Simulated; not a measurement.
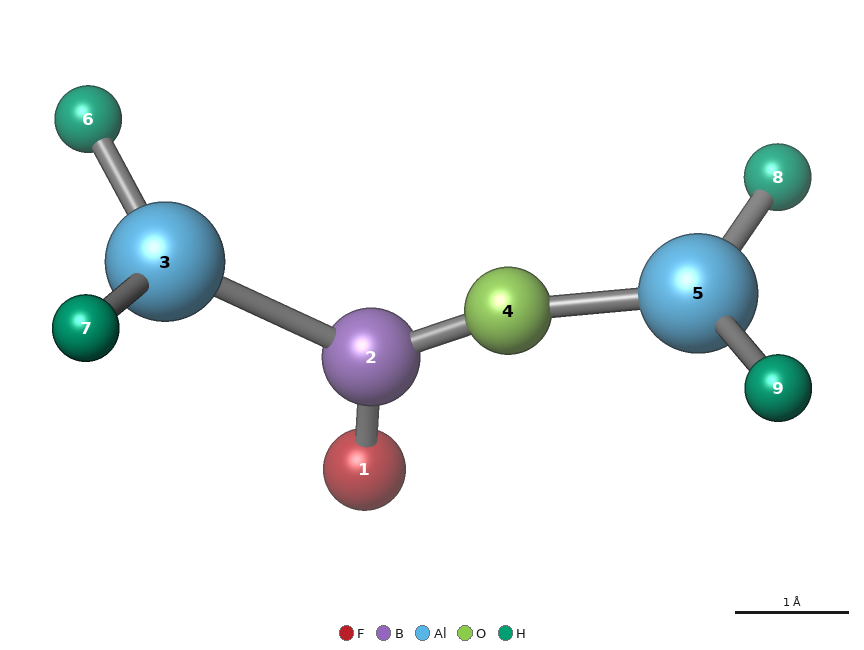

Orthographic view. Depth is shown by fading: the farther an atom, the more it takes the colour of the background. The geometry was computed by an optimisation with PBE0-D4/def2-TZVP.

Write a Z-matrix (Å, degrees) in the order of the atom numbers, with these reference atoms: 2 to 1; 3 to 2, 1; 4 to 2, 1, 3; 5 to 4, 2, 1; 6 to 3, 2, 4; 7 to 3, 6, 2; 8 to 5, 4, 2; 9 to 5, 8, 4.

```
F  
B    1   1.348
Al   2   2.154   1   119.5
O    2   1.336   1   117.0   3   180.0
Al   4   1.695   2   162.3   1     0.8
H    3   1.592   2   121.3   4    88.5
H    3   1.592   6   117.4   2   178.5
H    5   1.576   4   117.1   2    90.5
H    5   1.576   8   125.7   4  -176.3
```

The PBE0-D4/def2-TZVP relaxation behind this (9 atoms in its input) took 66 s on 2 threads of Arm Neoverse V2. The host was shared, and the program was a development build.
